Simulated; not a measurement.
# La on Pd(100): change of the work function, part 2 of 5

Aim: the work function of Pd(100) at several coverages of La (bridge site), and the dipole that each adsorbate carries.

Plane-wave DFT, PBE, built-in PAW.

So far, work function, upper face (eV): step 2 (the clean slab) 5.10.

### 3. The covered slab, k-mesh 4×4×1, coverage 0.111 ML

System of this step: La/Pd(100). The cell holds 37 atoms: 36 Pd and 1 La. Cell: a = 8.252 Å, b = 8.252 Å, c = 27.295 Å, α = 90.0°, β = 90.0°, γ = 90.0°. Vacuum lies along c.

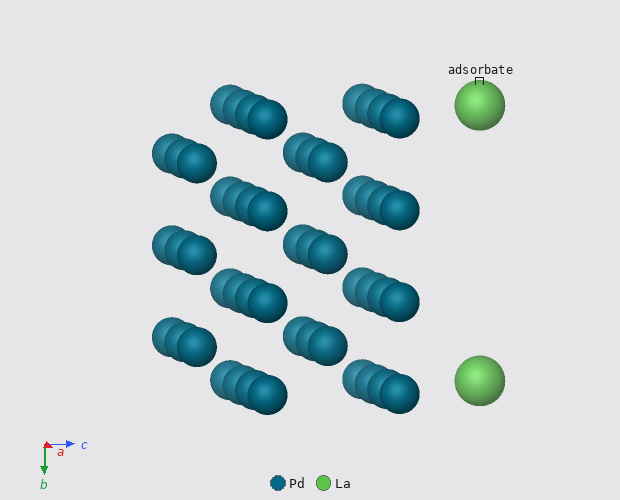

The cell of this step (palladium blue, lanthanum green). Some periodic images of atoms are drawn too.

The clean slab as it ended is repeated in the plane and the adsorbate is set on one face; the cell's size fixes the coverage, and the k-mesh shrinks with it to keep the sampling density about even. Adsorbate and upper layers relax, since the dipole depends on the height.

input.yaml

```yaml
crystal:
  lattice:
    - [8.2519361364, 0.0, 0.0]
    - [0.0, 8.2519361364, 0.0]
    - [0.0, 0.0, 27.2948684986]
  atoms:
    - { symbol: Pd, position: [0.1666666667, 0.1666666667, 0.3297323085] }
    - { symbol: Pd, position: [0.0, 0.0, 0.400991124] }
    - { symbol: Pd, position: [0.1666666667, 0.1666666667, 0.4744466759] }
    - { symbol: Pd, position: [0.0, 0.0, 0.5470718412] }
    - { symbol: Pd, position: [0.1666666667, 0.5, 0.3297323085] }
    - { symbol: Pd, position: [0.0, 0.3333333333, 0.400991124] }
    - { symbol: Pd, position: [0.1666666667, 0.5, 0.4744466759] }
    - { symbol: Pd, position: [0.0, 0.3333333333, 0.5470718412] }
    - { symbol: Pd, position: [0.1666666667, 0.8333333333, 0.3297323085] }
    - { symbol: Pd, position: [0.0, 0.6666666667, 0.400991124] }
    - { symbol: Pd, position: [0.1666666667, 0.8333333333, 0.4744466759] }
    - { symbol: Pd, position: [0.0, 0.6666666667, 0.5470718412] }
    - { symbol: Pd, position: [0.5, 0.1666666667, 0.3297323085] }
    - { symbol: Pd, position: [0.3333333333, 0.0, 0.400991124] }
    - { symbol: Pd, position: [0.5, 0.1666666667, 0.4744466759] }
    - { symbol: Pd, position: [0.3333333333, 0.0, 0.5470718412] }
    - { symbol: Pd, position: [0.5, 0.5, 0.3297323085] }
    - { symbol: Pd, position: [0.3333333333, 0.3333333333, 0.400991124] }
    - { symbol: Pd, position: [0.5, 0.5, 0.4744466759] }
    - { symbol: Pd, position: [0.3333333333, 0.3333333333, 0.5470718412] }
    - { symbol: Pd, position: [0.5, 0.8333333333, 0.3297323085] }
    - { symbol: Pd, position: [0.3333333333, 0.6666666667, 0.400991124] }
    - { symbol: Pd, position: [0.5, 0.8333333333, 0.4744466759] }
    - { symbol: Pd, position: [0.3333333333, 0.6666666667, 0.5470718412] }
    - { symbol: Pd, position: [0.8333333333, 0.1666666667, 0.3297323085] }
    - { symbol: Pd, position: [0.6666666667, 0.0, 0.400991124] }
    - { symbol: Pd, position: [0.8333333333, 0.1666666667, 0.4744466759] }
    - { symbol: Pd, position: [0.6666666667, 0.0, 0.5470718412] }
    - { symbol: Pd, position: [0.8333333333, 0.5, 0.3297323085] }
    - { symbol: Pd, position: [0.6666666667, 0.3333333333, 0.400991124] }
    - { symbol: Pd, position: [0.8333333333, 0.5, 0.4744466759] }
    - { symbol: Pd, position: [0.6666666667, 0.3333333333, 0.5470718412] }
    - { symbol: Pd, position: [0.8333333333, 0.8333333333, 0.3297323085] }
    - { symbol: Pd, position: [0.6666666667, 0.6666666667, 0.400991124] }
    - { symbol: Pd, position: [0.8333333333, 0.8333333333, 0.4744466759] }
    - { symbol: Pd, position: [0.6666666667, 0.6666666667, 0.5470718412] }
    - { symbol: La, position: [0.1666666667, 0.0, 0.6702676915] }
kpoints:
  mp_grid: { grid: [4, 4, 1] }
hamiltonian:
  xc: pbe
scf:
  occupations: { method: fermi_dirac, width: 0.1 }
  convergence: { dr2_threshold: 1.0e-08 }
efield:
  axis: 3
  dipole_correction: true
  ramp_position: 0.97
  ramp_width: 0.06
relax:
  f_tol: 0.02
  max_steps: 60
  constraints:
    - { sites: [0, 1, 4, 5, 8, 9, 12, 13, 16, 17, 20, 21, 24, 25, 28, 29, 32, 33] }
output:
  bader: true
  write_potential: true
  write_density: true
  volumetric_format: npy
```

Started as:

```bash
dft run input.yaml --threads 4 --pin off --max-ram 12288MiB --backend cpu --events-out ev --progress --plain --runs-dir out
```

Numbers of over 12 decimals in the logs are rounded to 6 here.

Log:

```text
[...]
Crystal: 37 atoms, lattice volume = 1858.629 Å³
Basis set: ecut = 420 eV, 36395 PW (Γ), exchange–correlation on 120×120×384 points (8 copies of the dense FFT grid, shifted against one another)
Bands: 396, of which v1, the nominal top of the filled ones, is band 330 counted from 1 (329 counted from 0)
Symmetry: 4 space group operations
[...]
k-points: 9 of 16
[...]
SCF iter   1: F=—  HF=-257260.574706 eV  |F-HF|=—  |Δ(HF+E_count)|=         —  Δρ=6.17e-2  dr2=2.89e2  ethr=1.77e-3  p=0.976 e·Å  D=9.50e-2 V/Å  ΔV_dip=-2.59 eV  dr2_dipole=5.36e1  V_vac-E_F(+/−)=2.26/4.85 eV  ⟨swp⟩=7.0  Hψ=14221  notcnv=0  defer=96
[...]
SCF iter  18: F=-257259.592367 eV  HF=-257259.592367 eV  |F-HF|=2.56e-9  |Δ(HF+E_count)|=   2.05e-8  Δρ=3.14e-7  dr2=4.17e-9  ethr=1.52e-12  p=0.908 e·Å  D=8.84e-2 V/Å  ΔV_dip=-2.41 eV  dr2_dipole=2.31e-11  V_vac-E_F(+/−)=2.68/5.10 eV  ⟨swp⟩=7.0  Hψ=20716  notcnv=0
SCF 1 converged in 18 iterations: F = -257259.592367 eV  dr2 = 4.17e-9
[...]
relax step   1: F+E_penalty+E_count = -257259.59236730 eV  Δ(F+E_penalty+E_count) = +0.000e0 eV  max|allowed force component| = 2.770e0 eV/Å  Δτ_max = 0.0000 Å  (18 SCF iters, accepted)
[...]
SCF iter  13: F=-257260.264375 eV  HF=-257260.264375 eV  |F-HF|=5.56e-9  |Δ(HF+E_count)|=   1.48e-9  Δρ=2.15e-7  dr2=1.58e-9  ethr=1.52e-12  p=0.947 e·Å  D=9.22e-2 V/Å  ΔV_dip=-2.52 eV  dr2_dipole=2.08e-10  V_vac-E_F(+/−)=2.58/5.10 eV  ⟨swp⟩=8.1  Hψ=21005  notcnv=0
SCF 2 converged in 13 iterations: F = -257260.264375 eV  dr2 = 1.58e-9
[...]
relax step   2: F+E_penalty+E_count = -257260.26437537 eV  Δ(F+E_penalty+E_count) = -6.720e-1 eV  max|allowed force component| = 3.202e0 eV/Å  Δτ_max = 0.1949 Å  (13 SCF iters, accepted)
SCF iter   1: F=—  HF=-257261.068128 eV  |F-HF|=—  |Δ(HF+E_count)|=         —  Δρ=2.38e-3  dr2=1.32e-1  ethr=2.90e-4  p=0.947 e·Å  D=9.22e-2 V/Å  ΔV_dip=-2.52 eV  dr2_dipole=1.21e-2  V_vac-E_F(+/−)=2.58/5.10 eV  ⟨swp⟩=4.3  Hψ=7948  notcnv=0  defer=212
[...]
SCF iter  12: F=-257261.056080 eV  HF=-257261.056080 eV  |F-HF|=1.89e-9  |Δ(HF+E_count)|=   1.93e-8  Δρ=4.08e-7  dr2=6.37e-9  ethr=1.52e-12  p=0.982 e·Å  D=9.56e-2 V/Å  ΔV_dip=-2.61 eV  dr2_dipole=2.38e-10  V_vac-E_F(+/−)=2.49/5.10 eV  ⟨swp⟩=8.2  Hψ=20652  notcnv=0
SCF 3 converged in 12 iterations: F = -257261.056080 eV  dr2 = 6.37e-9
relax step   3: F+E_penalty+E_count = -257261.05607981 eV  Δ(F+E_penalty+E_count) = -7.917e-1 eV  max|allowed force component| = 3.561e0 eV/Å  Δτ_max = 0.1946 Å  (12 SCF iters, accepted)
[...]
relax step   4: F+E_penalty+E_count = -257261.88514763 eV  Δ(F+E_penalty+E_count) = -8.291e-1 eV  max|allowed force component| = 3.656e0 eV/Å  Δτ_max = 0.1952 Å  (12 SCF iters, accepted)
[...]
relax step   5: F+E_penalty+E_count = -257262.62059469 eV  Δ(F+E_penalty+E_count) = -7.354e-1 eV  max|allowed force component| = 3.291e0 eV/Å  Δτ_max = 0.1948 Å  (12 SCF iters, accepted)
[...]
relax step   6: F+E_penalty+E_count = -257263.19484174 eV  Δ(F+E_penalty+E_count) = -5.742e-1 eV  max|allowed force component| = 1.953e0 eV/Å  Δτ_max = 0.1950 Å  (13 SCF iters, accepted)
[...]
relax step   7: F+E_penalty+E_count = -257263.47811197 eV  Δ(F+E_penalty+E_count) = -2.833e-1 eV  max|allowed force component| = 5.164e-1 eV/Å  Δτ_max = 0.1929 Å  (12 SCF iters, accepted)
[...]
relax step   8: F+E_penalty+E_count = -257263.63314733 eV  Δ(F+E_penalty+E_count) = -1.550e-1 eV  max|allowed force component| = 1.425e-1 eV/Å  Δτ_max = 0.2000 Å  (13 SCF iters, accepted)
[...]
relax step   9: F+E_penalty+E_count = -257263.65486120 eV  Δ(F+E_penalty+E_count) = -2.171e-2 eV  max|allowed force component| = 6.925e-2 eV/Å  Δτ_max = 0.0704 Å  (12 SCF iters, accepted)
SCF iter   1: F=—  HF=-257263.654523 eV  |F-HF|=—  |Δ(HF+E_count)|=         —  Δρ=1.44e-4  dr2=6.11e-4  ethr=8.56e-7  p=0.814 e·Å  D=7.92e-2 V/Å  ΔV_dip=-2.16 eV  dr2_dipole=5.50e-5  V_vac-E_F(+/−)=2.94/5.10 eV  ⟨swp⟩=3.0  Hψ=7493  notcnv=0  defer=247
[...]
SCF iter   9: F=-257263.655265 eV  HF=-257263.655265 eV  |F-HF|=1.56e-8  |Δ(HF+E_count)|=   3.11e-8  Δρ=3.27e-7  dr2=3.83e-9  ethr=1.52e-12  p=0.816 e·Å  D=7.95e-2 V/Å  ΔV_dip=-2.17 eV  dr2_dipole=1.89e-13  V_vac-E_F(+/−)=2.93/5.10 eV  ⟨swp⟩=7.8  Hψ=19829  notcnv=0
SCF 10 converged in 9 iterations: F = -257263.655265 eV  dr2 = 3.83e-9
relax step  10: F+E_penalty+E_count = -257263.65526511 eV  Δ(F+E_penalty+E_count) = -4.039e-4 eV  max|allowed force component| = 6.758e-3 eV/Å  Δτ_max = 0.0054 Å  (9 SCF iters, accepted)
NSCF: frozen V_eff on 9 k-points
[...]
WARN: The output density's exchange-correlation potential varies sharply where the density is thin. Do not read a vacuum level from v_tot or v_xc, or from such a field of the output density. On a cell that repeats whose density bears no net charge and no dipole along the vacuum's axis use v_es (v_loc + v_h of the components); under efield.dipole_correction with no amplitude use v_es + v_field, which holds any externa [...]
SCF converged after 9 iterations
Free energy (F): -257263.655265 eV
[...]
Internal energy: -257261.454780 eV  (E = F + TS)
E sigma→0 (E₀):  -257262.555023 eV
Entropy (-TS):   -2.200485 eV (-59.473 meV/atom)
Fermi energy:    3.125900 eV
Dipole field:    D = 0.079452 V/Å  (p = 0.816084 e·Å, saw-weighted, corrected)
Work function:   Φ+ = 2.9308 eV   Φ− = 5.0995 eV
[...]
--- Forces (eV/Å), atoms counted from 1 ---
  atom   1  Pd     0.00000000     0.01158741    -0.17795945
  atom   2  Pd     0.04015439     0.00000000     0.29805723
  atom   3  Pd     0.00000000    -0.00083274    -0.00075192
  atom   4  Pd     0.00081216     0.00000000     0.00115243
  atom   5  Pd     0.00000000     0.00000000    -0.17095522
  atom   6  Pd     0.02841606     0.05609385     0.20330300
  atom   7  Pd     0.00000000     0.00000000    -0.00095624
  atom   8  Pd     0.00069045    -0.00058096     0.00074737
  atom   9  Pd     0.00000000    -0.01158741    -0.17795945
  atom  10  Pd     0.02841606    -0.05609385     0.20330300
  atom  11  Pd     0.00000000     0.00083274    -0.00075192
  atom  12  Pd     0.00069045     0.00058096     0.00074737
  atom  13  Pd     0.01133825     0.00605298    -0.18230591
  atom  14  Pd    -0.04015439     0.00000000     0.29805723
  atom  15  Pd    -0.00062854    -0.00170570     0.00194072
  atom  16  Pd    -0.00081216     0.00000000     0.00115243
  atom  17  Pd     0.00154272     0.00000000    -0.19176460
  atom  18  Pd    -0.02841606     0.05609385     0.20330300
  atom  19  Pd    -0.00013206     0.00000000     0.00069039
  atom  20  Pd    -0.00069045    -0.00058096     0.00074737
  atom  21  Pd     0.01133825    -0.00605298    -0.18230591
  atom  22  Pd    -0.02841606    -0.05609385     0.20330300
  atom  23  Pd    -0.00062854     0.00170570     0.00194072
  atom  24  Pd    -0.00069045     0.00058096     0.00074737
  atom  25  Pd    -0.01133825     0.00605298    -0.18230591
  atom  26  Pd     0.00000000     0.00000000     0.12952254
  atom  27  Pd     0.00062854    -0.00170570     0.00194072
  atom  28  Pd     0.00000000     0.00000000    -0.00161600
  atom  29  Pd    -0.00154272     0.00000000    -0.19176460
  atom  30  Pd     0.00000000     0.10442231     0.04850204
  atom  31  Pd     0.00013206     0.00000000     0.00069039
  atom  32  Pd     0.00000000     0.00023517     0.00009685
  atom  33  Pd    -0.01133825    -0.00605298    -0.18230591
  atom  34  Pd     0.00000000    -0.10442231     0.04850204
  atom  35  Pd     0.00062854     0.00170570     0.00194072
  atom  36  Pd     0.00000000    -0.00023517     0.00009685
  atom  37  La     0.00000000     0.00000000    -0.00675751
  max |Σ_I F_I| component: 2.42e-5 eV/Å
--- Band table (eV; the first three rows and the last of 9) ---
  k-point 0: bands = [... 326 lower, 2.9792, 3.0074, 3.0329, 3.0495, 3.0698, 3.0726, 3.0797, 3.0913, ... 62 higher]
  k-point 1: bands = [... 326 lower, 2.9895, 3.0216, 3.0412, 3.0527, 3.0597, 3.1359, 3.1454, 3.1558, ... 62 higher]
  k-point 2: bands = [... 326 lower, 3.0395, 3.0503, 3.0523, 3.0706, 3.0857, 3.1274, 3.1402, 3.2158, ... 62 higher]
  k-point 8: bands = [... 326 lower, 3.0825, 3.0909, 3.1191, 3.1205, 3.1371, 3.1410, 3.4812, 3.5193, ... 62 higher]
--- Relaxed structure (10 steps of the walk, 10 accepted, 0 SCFs on fresh bases) ---
  F+E_penalty+E_count = -257263.65526511 eV   max|allowed force component| = 6.758e-3 eV/Å
  atoms:
    - { symbol: Pd, position: [0.166667, 0.1666666667, 0.329732] }
    - { symbol: Pd, position: [1.6666659794015235e-11, 0.0, 0.400991124] }
    - { symbol: Pd, position: [0.166667, 0.168784, 0.475013] }
    - { symbol: Pd, position: [-0.012348, 0.0, 0.545951] }
    - { symbol: Pd, position: [0.166667, 0.5, 0.329732] }
    - { symbol: Pd, position: [1.6666659794015235e-11, 0.3333333333, 0.400991124] }
    - { symbol: Pd, position: [0.166667, 0.5, 0.476014] }
    - { symbol: Pd, position: [0.000438197, 0.332730, 0.549880] }
    - { symbol: Pd, position: [0.166667, 0.8333333333, 0.329732] }
    - { symbol: Pd, position: [1.6666659794015235e-11, 0.6666666667, 0.400991124] }
    - { symbol: Pd, position: [0.166667, 0.831216, 0.475013] }
    - { symbol: Pd, position: [0.000438197, 0.667270, 0.549880] }
    - { symbol: Pd, position: [0.500000, 0.1666666667, 0.329732] }
    - { symbol: Pd, position: [0.333333, 0.0, 0.400991124] }
    - { symbol: Pd, position: [0.501325, 0.169095, 0.474060] }
    - { symbol: Pd, position: [0.345682, 0.0, 0.545951] }
    - { symbol: Pd, position: [0.500000, 0.5, 0.329732] }
    - { symbol: Pd, position: [0.333333, 0.3333333333, 0.400991124] }
    - { symbol: Pd, position: [0.499163, 0.5, 0.475253] }
    - { symbol: Pd, position: [0.332895, 0.332730, 0.549880] }
    - { symbol: Pd, position: [0.500000, 0.8333333333, 0.329732] }
    - { symbol: Pd, position: [0.333333, 0.6666666667, 0.400991124] }
    - { symbol: Pd, position: [0.501325, 0.830905, 0.474060] }
    - { symbol: Pd, position: [0.332895, 0.667270, 0.549880] }
    - { symbol: Pd, position: [0.833333, 0.1666666667, 0.329732] }
    - { symbol: Pd, position: [0.666667, 0.0, 0.400991124] }
    - { symbol: Pd, position: [0.832008, 0.169095, 0.474060] }
    - { symbol: Pd, position: [0.666667, 0.0, 0.548204] }
    - { symbol: Pd, position: [0.833333, 0.5, 0.329732] }
    - { symbol: Pd, position: [0.666667, 0.3333333333, 0.400991124] }
    - { symbol: Pd, position: [0.834170, 0.5, 0.475253] }
    - { symbol: Pd, position: [0.666667, 0.333584, 0.548088] }
    - { symbol: Pd, position: [0.833333, 0.8333333333, 0.329732] }
    - { symbol: Pd, position: [0.666667, 0.6666666667, 0.400991124] }
    - { symbol: Pd, position: [0.832008, 0.830905, 0.474060] }
    - { symbol: Pd, position: [0.666667, 0.666416, 0.548088] }
    - { symbol: La, position: [0.166667, 0.0, 0.617787] }
--- Bader charges: 37 sites ---
  site symbol  charge [e]  shift [e]
     0     Pd     -0.0278     0.0000
     1     Pd      0.0280     0.0000
     2     Pd     -0.0032     0.0000
     3     Pd     -0.2518     0.0016
     4     Pd     -0.0285     0.0000
     5     Pd      0.0279     0.0000
     6     Pd      0.0160     0.0000
     7     Pd     -0.1613     0.0000
     8     Pd     -0.0278     0.0000
     9     Pd      0.0278     0.0000
    10     Pd     -0.0032     0.0000
    11     Pd     -0.1613     0.0000
    12     Pd     -0.0260     0.0000
    13     Pd      0.0280     0.0000
    14     Pd      0.0014     0.0000
    15     Pd     -0.2518     0.0016
    16     Pd     -0.0252     0.0000
    17     Pd      0.0278     0.0000
    18     Pd      0.0159     0.0000
    19     Pd     -0.1613     0.0000
    20     Pd     -0.0260     0.0000
    21     Pd      0.0278     0.0000
    22     Pd      0.0014     0.0000
    23     Pd     -0.1613     0.0000
    24     Pd     -0.0260     0.0000
    25     Pd      0.0282     0.0000
    26     Pd      0.0014     0.0000
    27     Pd     -0.1019     0.0001
    28     Pd     -0.0252     0.0000
    29     Pd      0.0295     0.0000
    30     Pd      0.0159     0.0000
    31     Pd     -0.0615     0.0000
    32     Pd     -0.0260     0.0000
    33     Pd      0.0295     0.0000
    34     Pd      0.0014     0.0000
    35     Pd     -0.0615     0.0000
    36     La      1.3107     0.0031
  estimated error of the sums over rays = 3.6e-4 e
```

Wall time 59 min (4 threads of Arm Neoverse V1, shared host); peak memory 8.4 GiB.

The steps of the relaxation:

```tsv
step	energy less that of the first step (eV)	largest force component (eV/Å)
1	0.0000	2.7701
2	-0.6720	3.2021
3	-1.4637	3.5611
4	-2.2928	3.6562
5	-3.0282	3.2908
6	-3.6025	1.9527
7	-3.8857	0.5164
8	-4.0408	0.1425
9	-4.0625	0.0693
10	-4.0629	0.0068
```

Forces are held to the 4 operations that the run works with; a distortion that breaks them can't arise in this run.

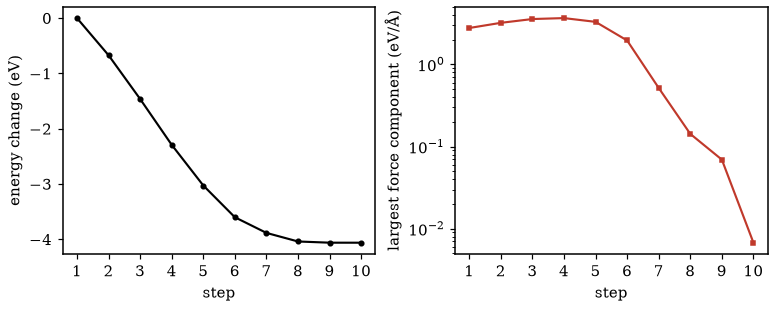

Energy and largest force along the relaxation.

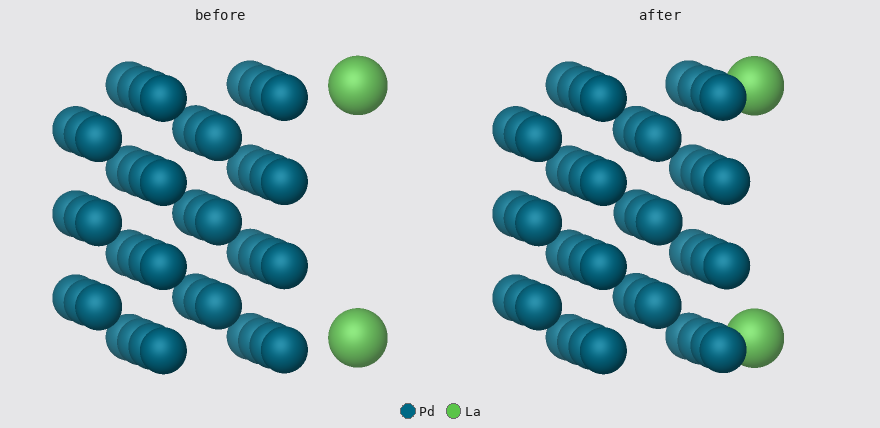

The structure before and after the relaxation, drawn at the same scale.

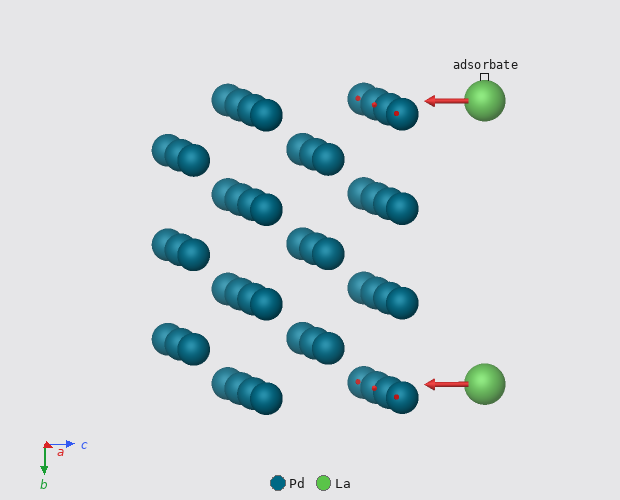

Displacements in the relaxation, scaled; the longest in the cell stands for 1.43 Å. Some periodic images of atoms are drawn too.

The atoms that moved most (Å):

```tsv
atom	dx	dy	dz	length
La37	0.000	0.000	-1.432	1.432
Pd4	-0.102	0.000	-0.031	0.106
Pd16	0.102	0.000	-0.031	0.106
Pd24	-0.004	0.005	0.077	0.077
Pd20	-0.004	-0.005	0.077	0.077
Pd12	0.004	0.005	0.077	0.077
Pd8	0.004	-0.005	0.077	0.077
Pd7	0.000	0.000	0.043	0.043
```

Final coordinates:

```xyz
37
Lattice="8.2519 0.0000 0.0000 0.0000 8.2519 0.0000 0.0000 0.0000 27.2949" Properties=species:S:1:pos:R:3
Pd    1.3753    1.3753    9.0000
Pd    0.0000    0.0000   10.9450
Pd    1.3753    1.3928   12.9654
Pd   -0.1019    0.0000   14.9017
Pd    1.3753    4.1260    9.0000
Pd    0.0000    2.7506   10.9450
Pd    1.3753    4.1260   12.9927
Pd    0.0036    2.7457   15.0089
Pd    1.3753    6.8766    9.0000
Pd    0.0000    5.5013   10.9450
Pd    1.3753    6.8591   12.9654
Pd    0.0036    5.5063   15.0089
Pd    4.1260    1.3753    9.0000
Pd    2.7506    0.0000   10.9450
Pd    4.1369    1.3954   12.9394
Pd    2.8525    0.0000   14.9017
Pd    4.1260    4.1260    9.0000
Pd    2.7506    2.7506   10.9450
Pd    4.1191    4.1260   12.9720
Pd    2.7470    2.7457   15.0089
Pd    4.1260    6.8766    9.0000
Pd    2.7506    5.5013   10.9450
Pd    4.1369    6.8566   12.9394
Pd    2.7470    5.5063   15.0089
Pd    6.8766    1.3753    9.0000
Pd    5.5013    0.0000   10.9450
Pd    6.8657    1.3954   12.9394
Pd    5.5013    0.0000   14.9632
Pd    6.8766    4.1260    9.0000
Pd    5.5013    2.7506   10.9450
Pd    6.8835    4.1260   12.9720
Pd    5.5013    2.7527   14.9600
Pd    6.8766    6.8766    9.0000
Pd    5.5013    5.5013   10.9450
Pd    6.8657    6.8566   12.9394
Pd    5.5013    5.4992   14.9600
La    1.3753    0.0000   16.8624
```

This step gave:

* energy at zero smearing: -257262.5550 eV
* work function, upper face: 2.931 eV
* work function, lower face: 5.099 eV
* dipole along the normal: 0.8161 e·Å
* step between the vacuum levels: -2.169 eV

Running mean over 1.945 Å of the planar mean; the ramp of the sawtooth is left out. Table of electron's electrostatic potential energy less the Fermi level by z:

```tsv
z (Å)	electron's electrostatic potential energy less the Fermi level (eV)
4	5.10
6	5.06
8	-1.67
10	-8.44
12	-7.90
14	-7.86
16	-3.01
18	2.17
20	2.92
22	2.93
24	2.93
```

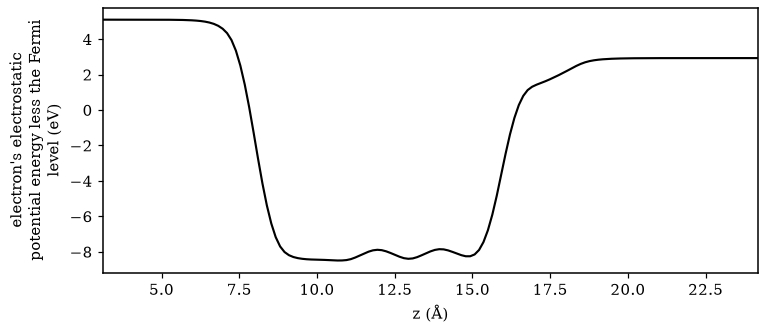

Electron's electrostatic potential energy less the Fermi level against z.

The relaxation took 10 steps and lowered the energy by 4.1 eV; the largest force on the free atoms ends at 0.0068 eV/Å.

The covered face has 2.93 eV, -2.17 eV against the clean one; the bare back face has moved by -0.00 eV, a measure of how thin the slab is.

(Part 2 of 5 ends here.)

[Logs are printed without paths, hosts, clocks, repeated set-up lines and the standing remarks that a program may print on its own settings, such as how far it seeks lower states.]

[Hosts, paths, dates, database ids (printed as entryN), source tags and the programs' standing remarks are cut or masked in the printed files.]

[Maps of the electrostatic potential energy from the program leave out the sawtooth potential of an applied field or a dipole correction, so their vacuum need not be flat; planar profiles and work functions include it.]
